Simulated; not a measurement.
# SiF2: single-point calculation

System: SiF2.
Method: B2PLYP/pcseg-1, RKS.

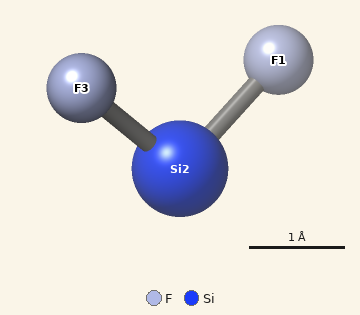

*The structure (ball-and-stick view, seen at a tilt; atoms are numbered from 1 in the order of the input).*

## Summary

```json
{"quantity": "outcome", "value": "converged"}
{"quantity": "total energy", "value": "−488.933069 hartree"}
{"quantity": "SCF energy", "value": "−488.786872 hartree"}
{"quantity": "basis functions", "value": "78"}
{"quantity": "SCF solution under orbital rotations", "value": "stable"}
{"quantity": "hardware", "value": "1 thread of Intel Xeon @ 2.70GHz, 189 GiB of memory available, shared host"}
{"quantity": "wall time", "value": "2.4 s"}
{"quantity": "peak memory", "value": "0.12 GiB"}
```

## Input file
```yaml
crystal:
  periodic: [false, false, false]
  atoms:
    - symbol: F
      position_ang: [0.166300, 1.246800, 0.229400]
    - symbol: Si
      position_ang: [-0.594900, -0.046400, -0.330100]
    - symbol: F
      position_ang: [0.428600, -1.200400, 0.100700]
basis:
  gaussian:
    orbitals: pcseg-1.json
    ghost_atoms: [{symbol: F, position_ang: [-5.998630, 3.266320, -1.349250]}, {symbol: Cl, position_ang: [-5.929540, 4.342160, -2.640670]}]
correlation:
  frozen_orbitals: {F: 1, Si: 5}
hamiltonian:
  xc: {name: B2PLYP}
```

Launch command:
```bash
dft run job.yaml --threads 1 --pin off --max-ram 2610MiB --events-out events.jsonl --progress --plain --runs-dir runs
```

## What the program printed
```
Functional definition: B2PLYP
  name "B2PLYP"
  parameter a = 0.53
  parameter c = 0.27
  exchange = (1 - a)*b88_x + a*exact_x
  correlation = (1 - c)*lyp_c + c*(mp2_os + mp2_ss)
591 factors; integrals over basis functions are off by at most 1.1e-3 eV
mean field evaluation 1: about -13297.9373 eV, gradient 4.1e1 eV
mean field evaluation 2: about -13297.9474 eV, gradient 4.1e1 eV
mean field evaluation 4: about -13300.5664 eV, gradient 6.5e-1 eV
mean field evaluation 8: about -13300.5682 eV, gradient 3.3e-3 eV
mean field evaluation 16: about -13300.5682 eV, gradient 1.9e-6 eV
mean field -13300.56824091 eV, -488.7868674045 hartree, gradient 1.9e-6 eV, S^2 0.000000; 0 other end points of the search recorded, 0 dependent functions left out
7 core orbitals not correlated: weight in the atoms' cores, before any rotation towards them, 1.000 or more for the frozen orbitals, at most 0.000 for the correlated occupied ones
reference -13300.56835918 eV, -488.7868717508 hartree; 9, 9 occupied and 62, 62 virtual orbitals, 591 factors
second order -14.73422129 eV of doubles, -0.00000000 eV of singles
Total energy: -13304.54659893 eV, -488.9330693650 hartree
```
